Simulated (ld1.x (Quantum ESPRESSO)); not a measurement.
**Pseudopotential generation for O: TM, PBEsol**

Aim: build the potential from the settings below, then test how well it stands in for the atom: other configurations, scattering, ghost states and the plane-wave cutoff that it needs.

Program: ld1.x (Quantum ESPRESSO) 7.5. Reference atom: PBEsol, scalar-relativistic, spherical and spin-unpolarised. All values are calculated.

### 1 Settings

The settings as typed:

```json
{
  "element": "oxygen (O, Z = 8)",
  "type": "norm-conserving Troullier–Martins (Kleinman–Bylander form)",
  "frozen core": "[He]",
  "valence charge": "6",
  "reference configuration": "2s1.75 2p4.25",
  "partial waves": "2p (bound): rc 1.30 bohr; 2s (bound): rc 0.70 bohr",
  "local potential": "the s channel",
  "core correction": "not asked for"
}
```

### 2 Generation

The input, O.in:

```
 &input
   title='O', zed=8., rel=1, dft='PBESOL', iswitch=3,
   config='[He] 2s1.75 2p4.25',
   nld=2, rlderiv=1.40, eminld=-4.0, emaxld=5.0, deld=0.02
 /
 &inputp
   pseudotype=2, tm=.true., lloc=0,
   nlcc=.false.,
   file_pseudopw='O.UPF', file_wfcaegen='ae.wfc', file_wfcncgen='nc.wfc', file_beta='beta', file_chi='chi'
 /
2
2P  2  1   4.25   0.00  1.30  1.30  0.0
2S  1  0   1.75   0.00  0.70  0.70  0.0
 &test
   configts(1)='2s1.75 2p4.25'
 /
```

Started as:

```sh
$ ld1.x < O.in > O.out
```

The output, O.out (without the banner and most projector matrices):

```text
     Program LD1 v.7.5
     --------------------------- All-electron run ----------------------------

     O
     scalar relativistic calculation

     atomic number is  8.00
     dft =PBESOL   lsd =0 sic =0 latt =0  beta=0.20 tr2=1.0E-14
     Exchange-correlation= PBESOL
                           (   1   4  10   8   0   0   0)
     mesh =1095 r(mesh) =  99.04343 a.u. xmin = -7.00 dx = 0.01250
     1 Ry =  13.60569312 eV, c = 137.03599908

     n l     nl                  e(Ry)          e(Ha)          e(eV)
     1 0     1S 1( 2.00)       -37.7011       -18.8505      -512.9491
     2 0     2S 1( 1.75)        -1.7586        -0.8793       -23.9276
     2 1     2P 1( 4.25)        -0.6676        -0.3338        -9.0831

     final scf error:  7.6E-15 reached in  21 iterations

     Etot =    -149.225283 Ry,     -74.612641 Ha,   -2030.313404 eV

     Ekin =     148.946732 Ry,      74.473366 Ha,    2026.523529 eV
     Encl =    -354.870484 Ry,    -177.435242 Ha,   -4828.258905 eV
     Eh   =      72.681960 Ry,      36.340980 Ha,     988.888444 eV
     Exc  =     -15.983491 Ry,      -7.991745 Ha,    -217.466472 eV

     normalization and overlap integrals

     s(1S/1S) =  1.000000  <r> =   0.1999  <r2> =    0.0540  r(max) =   0.1298
     s(2S/2S) =  1.000000  <r> =   1.1419  <r2> =    1.5871  r(max) =   0.8677
     s(2P/2P) =  1.000000  <r> =   1.2633  <r2> =    2.1245  r(max) =   0.8151

     ------------------------ End of All-electron run ------------------------

     --------------------- Generating NC pseudopotential ---------------------

      Generating local pot.: lloc=0, matching radius rcloc =   0.7000

      Wfc   2P  rcut= 1.311  Using Troullier-Martins method

     ------------------- End of pseudopotential generation -------------------

     [... the all-electron block is printed once more ...]


     Computing logarithmic derivative in   1.40400
     Computing logarithmic derivative in   1.40400
     Computing the partial wave expansion
       no projector for channel:   0
     R is outside the sphere for l=    1 j= 0.00

     ---------------------- Testing the pseudopotential ----------------------

     O
     scalar relativistic calculation

     atomic number is  8.00   valence charge is  6.00
     dft =PBESOL   lsd =0 sic =0 latt =0  beta=0.20 tr2=1.0E-14
     mesh =1095 r(mesh) =  99.04343 xmin = -7.00 dx = 0.01250

     n l     nl             e AE (Ry)        e PS (Ry)    De AE-PS (Ry)
     1 0     2S   1( 1.75)       -1.75865       -1.75867        0.00003
     2 1     2P   1( 4.25)       -0.66759       -0.66760        0.00001

     eps = 4.9E-15  iter = 19

     Etot =    -149.225283 Ry,     -74.612641 Ha,   -2030.313404 eV
     Etotps =   -31.075747 Ry,     -15.537873 Ha,    -422.807076 eV

     Ekin =      22.333135 Ry,      11.166567 Ha,     303.857778 eV
     Encl =     -65.039706 Ry,     -32.519853 Ha,    -884.910283 eV
     Ehrt =      27.084868 Ry,      13.542434 Ha,     368.508402 eV
     Ecxc =      -6.344978 Ry,      -3.172489 Ha,     -86.327822 eV
     Epseu=      -9.109066 Ry,      -4.554533 Ha,    -123.935151 eV

     ---------------------- End of pseudopotential test ----------------------
```

Run time: 1.1 s. Hardware: 1 thread of Neoverse-V2, shared host. (Generation and the later configuration tests together.)

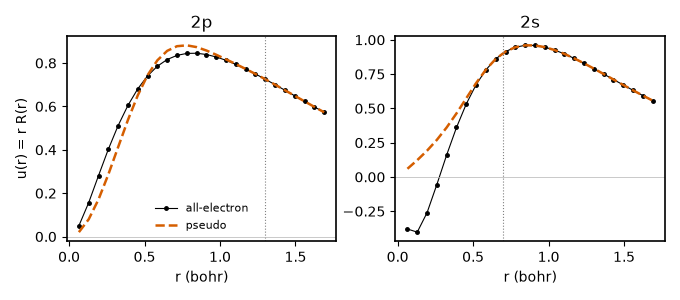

All-electron and pseudo partial waves (2p, 2s), with the matching radii dotted. The curves join 26 sampled radii.

### 3 Configuration tests

The input, O.test.in:

```
 &input
   title='O', zed=8., rel=1, dft='PBESOL', iswitch=2,
   config='[He] 2s1.75 2p4.25'
 /
 &test
   file_pseudo='O.UPF', nconf=8,
   configts(1)='2s1.75 2p4.25',
   configts(2)='2s2 2p4',
   configts(3)='2s2 2p3',
   configts(4)='2s2 2p2',
   configts(5)='2s2 2p4.3',
   configts(6)='2s1 2p5',
   configts(7)='2s2 2p0',
   configts(8)='2s0 2p6'
 /
```

Started as:

```sh
$ ld1.x < O.test.in > O.test.out
```

O.test.out, the pseudopotential blocks:

```text
     ---------------------- Testing the pseudopotential ----------------------

     O
     scalar relativistic calculation

     atomic number is  8.00   valence charge is  6.00
     dft =PBESOL   lsd =0 sic =0 latt =0  beta=0.20 tr2=1.0E-14
     mesh =1095 r(mesh) =  99.04343 xmin = -7.00 dx = 0.01250

     n l     nl             e AE (Ry)        e PS (Ry)    De AE-PS (Ry)
     1 0     2S   1( 1.75)       -1.75865       -1.75867        0.00003
     2 1     2P   1( 4.25)       -0.66759       -0.66760        0.00001

     eps = 8.9E-15  iter = 20

     Etot =    -149.225283 Ry,     -74.612641 Ha,   -2030.313404 eV
     Etotps =   -31.075747 Ry,     -15.537873 Ha,    -422.807077 eV

     Ekin =      22.333135 Ry,      11.166567 Ha,     303.857777 eV
     Encl =     -65.039706 Ry,     -32.519853 Ha,    -884.910284 eV
     Ehrt =      27.084868 Ry,      13.542434 Ha,     368.508403 eV
     Ecxc =      -6.344978 Ry,      -3.172489 Ha,     -86.327822 eV
     Epseu=      -9.109066 Ry,      -4.554533 Ha,    -123.935151 eV

     ---------------------- End of pseudopotential test ----------------------

     ---------------------- Testing the pseudopotential ----------------------

     O
     [...]
     n l     nl             e AE (Ry)        e PS (Ry)    De AE-PS (Ry)
     1 0     2S   1( 2.00)       -1.74989       -1.74999        0.00010
     2 1     2P   1( 4.00)       -0.65958       -0.65925       -0.00033

     eps = 2.6E-15  iter = 15

     Etot =    -149.497955 Ry,     -74.748978 Ha,   -2034.023303 eV
     Etotps =   -31.348474 Ry,     -15.674237 Ha,    -426.517710 eV
     dEtot_ae =      -0.272673 Ry
     dEtot_ps =      -0.272727 Ry,   Delta E=       0.000054 Ry

     [...]
     ---------------------- End of pseudopotential test ----------------------

     ---------------------- Testing the pseudopotential ----------------------

     O
     [...]
     n l     nl             e AE (Ry)        e PS (Ry)    De AE-PS (Ry)
     1 0     2S   1( 2.00)       -2.90197       -2.90263        0.00065
     2 1     2P   1( 3.00)       -1.79058       -1.78787       -0.00271

     eps = 7.7E-15  iter = 17

     Etot =    -148.295550 Ry,     -74.147775 Ha,   -2017.663744 eV
     Etotps =   -30.147146 Ry,     -15.073573 Ha,    -410.172813 eV
     dEtot_ae =       0.929733 Ry
     dEtot_ps =       0.928601 Ry,   Delta E=       0.001132 Ry

     [...]
     ---------------------- End of pseudopotential test ----------------------

     ---------------------- Testing the pseudopotential ----------------------

     O
     [...]
     n l     nl             e AE (Ry)        e PS (Ry)    De AE-PS (Ry)
     1 0     2S   1( 2.00)       -4.27257       -4.27036       -0.00222
     2 1     2P   1( 2.00)       -3.16857       -3.15491       -0.01366  !

     eps = 7.4E-15  iter = 15

     Etot =    -145.834981 Ry,     -72.917491 Ha,   -1984.186004 eV
     Etotps =   -27.693569 Ry,     -13.846785 Ha,    -376.790201 eV
     dEtot_ae =       3.390301 Ry
     dEtot_ps =       3.382178 Ry,   Delta E=       0.008123 Ry

     [...]
     ---------------------- End of pseudopotential test ----------------------

     ---------------------- Testing the pseudopotential ----------------------

     O
     [...]
     n l     nl             e AE (Ry)        e PS (Ry)    De AE-PS (Ry)
     1 0     2S   1( 2.00)       -1.45769       -1.45757       -0.00011
     2 1     2P   1( 4.30)       -0.37777       -0.37756       -0.00021

     eps = 5.9E-15  iter = 25

     Etot =    -149.652787 Ry,     -74.826394 Ha,   -2036.129901 eV
     Etotps =   -31.503239 Ry,     -15.751619 Ha,    -428.623400 eV
     dEtot_ae =      -0.427505 Ry
     dEtot_ps =      -0.427492 Ry,   Delta E=      -0.000013 Ry

     [...]
     ---------------------- End of pseudopotential test ----------------------

     ---------------------- Testing the pseudopotential ----------------------

     O
     [...]
     n l     nl             e AE (Ry)        e PS (Ry)    De AE-PS (Ry)
     1 0     2S   1( 1.00)       -1.78405       -1.78373       -0.00031
     2 1     2P   1( 5.00)       -0.69081       -0.69161        0.00080

     eps = 7.9E-15  iter = 21

     Etot =    -148.406165 Ry,     -74.203082 Ha,   -2019.168736 eV
     Etotps =   -30.257052 Ry,     -15.128526 Ha,    -411.668166 eV
     dEtot_ae =       0.819118 Ry
     dEtot_ps =       0.818695 Ry,   Delta E=       0.000423 Ry

     [...]
     ---------------------- End of pseudopotential test ----------------------

     ---------------------- Testing the pseudopotential ----------------------

     O
     [...]
     n l     nl             e AE (Ry)        e PS (Ry)    De AE-PS (Ry)
     1 0     2S   1( 2.00)       -7.52500       -7.47472       -0.05028  !
     2 1     2P   1( 0.00)       -6.53515       -6.42165       -0.11350  !

     eps = 2.8E-15  iter =  9

     Etot =    -136.254310 Ry,     -68.127155 Ha,   -1853.834330 eV
     Etotps =   -18.213957 Ry,      -9.106979 Ha,    -247.813513 eV
     dEtot_ae =      12.970973 Ry
     dEtot_ps =      12.861790 Ry,   Delta E=       0.109183 Ry

     [...]
     ---------------------- End of pseudopotential test ----------------------

     ---------------------- Testing the pseudopotential ----------------------

     O
     [...]
     n l     nl             e AE (Ry)        e PS (Ry)    De AE-PS (Ry)
     1 0     2S   1( 0.00)       -1.81612       -1.81501       -0.00111
     2 1     2P   1( 6.00)       -0.72008       -0.72155        0.00147

     eps = 6.6E-16  iter = 10

     Etot =    -147.311516 Ry,     -73.655758 Ha,   -2004.275278 eV
     Etotps =   -29.164242 Ry,     -14.582121 Ha,    -396.799727 eV
     dEtot_ae =       1.913767 Ry
     dEtot_ps =       1.911505 Ry,   Delta E=       0.002262 Ry

     [...]
     ---------------------- End of pseudopotential test ----------------------
```

The tests as a table, with energies relative to 2s1.75 2p4.25. The frozen-core shift comes from a second all-electron run, not shown, with the core orbitals held at their reference shape; it is that run's ΔE less the relaxed one.

```tsv
valence configuration	charge	ΔE all-electron (eV)	error AE − PS (meV)	frozen-core shift (meV)
2s2 2p4	0	-3.710	+0.7	0.0
2s2 2p3	+1	12.650	+15	+0.1
2s2 2p2	+2	46.127	+111	+1.3
2s2 2p4.3	-0.3	-5.817	-0.2	0.0
2s1 2p5	0	11.145	+5.8	+0.2
2s2 2p0	+4	176.479	+1486	+28
2s0 2p6	0	26.038	+31	+1.2
```

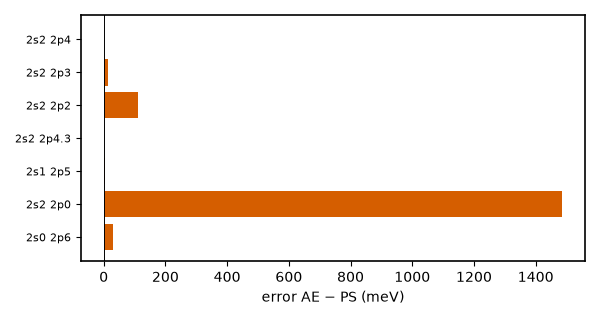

Error of the potential in each test configuration.

### 4 Scattering by logarithmic derivatives

Taken from the files of the generation run. The phase is arctan(r·u′/u) with u = r·R, unwrapped, with energies in Ry. A pole is an energy at which the radial function vanishes at the test radius. The pseudo phase is shifted by a multiple of π to meet the all-electron one at the reference energy. Levels narrower than the energy grid can be missing from the poles. The last column is the largest difference on the grid between −1 and +1 Ry.

| channel | radius (bohr) | reference (Ry) | poles AE | poles PS | window around the reference with phases within 0.05 rad (Ry) | largest difference near zero (rad) |
| --- | --- | --- | --- | --- | --- | --- |
| s | 1.40 | -1.76 | 0.73 | 0.72 | the whole range | 0.001 |
| p | 1.40 | -0.67 | 1.41 | 1.44 | the whole range | 0.003 |

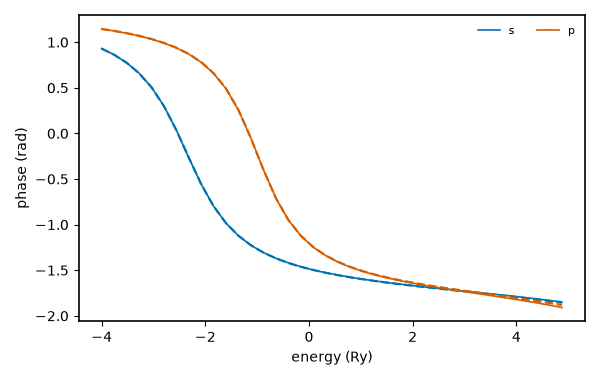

All-electron (solid) and pseudo (dashed) phases against energy.

### 5 Plane-wave convergence, by spherical Bessel functions

This step uses the generator's waves and projectors in a separate script. Basis: spherical Bessel functions vanishing at 20 bohr, q² up to the cutoff; potential fixed at the reference.

All-electron valence levels (Ry): 2p -0.6676, 2s -1.7587. The lowest levels of each channel (Ry) by cutoff; the last column sums, over occupied levels, occupation times the distance from the level at 400 Ry. A positive value at high cutoff is not a bound level.

```csv
cutoff (Ry),p #1,s #1,d #1,f #1,Σ f·Δε (mRy)
8,-0.0590,-1.5469,0.0794,0.1207,2957.2
15,-0.2076,-1.5578,0.0794,0.1207,2306.4
25,-0.3966,-1.6069,0.0794,0.1207,1417.1
35,-0.5414,-1.6723,0.0794,0.1207,687.5
50,-0.6374,-1.7323,0.0794,0.1207,174.3
70,-0.6655,-1.7524,0.0794,0.1207,19.8
90,-0.6672,-1.7546,0.0794,0.1207,8.6
100,-0.6673,-1.7546,0.0794,0.1207,8.5
120,-0.6674,-1.7551,0.0794,0.1207,6.9
180,-0.6676,-1.7580,0.0794,0.1207,1.1
200,-0.6676,-1.7584,0.0794,0.1207,0.5
260,-0.6676,-1.7585,0.0794,0.1207,0.2
400,-0.6676,-1.7587,0.0794,0.1207,0.0
```

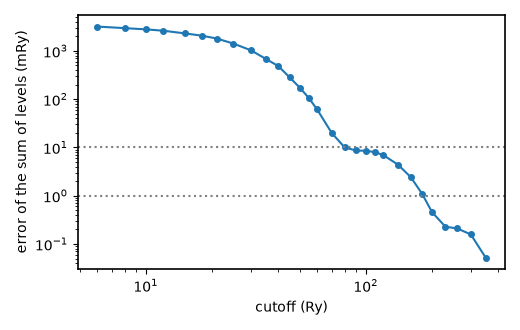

Occupation-weighted error of the valence levels against the cutoff; the dotted lines mark 10 and 1 mRy.

The sum stays within 10 mRy from 90 Ry and within 1 mRy from 200 Ry. The sum leaves out empty levels, which can need more. Ghost test: no level below the all-electron spectrum of its channel (p, s, d, f tested).

### 6 Outcome

```
                                                quantity                   value
               cutoffs for 10 and 1 mRy, occupied levels        90 Ry and 200 Ry
                                            bound ghosts              none found
                            largest test error (AE − PS)  +1486 meV, for 2s2 2p0
largest phase difference near zero energy, channels read               0.003 rad
```

What this shows: The worst unpolarised test, 2s2 2p0, is off by 1486 meV on 176.5 eV; by total energies transferability rates as poor. That test lies far up in energy; among those under 40 eV, nearer to bonding, the largest error is 31 meV. Freezing the core alone would shift it much less, so the error comes from the pseudisation. By its cutoff, 90 Ry for the looser tolerance, it is hard. The slowest occupied level is 2s: taken alone it needs 180 Ry to come within 1 mRy, against 80 Ry for 2p. No bound ghost shows below the valence levels. Near zero energy the phases of the channels with partial waves agree within 0.003 rad.
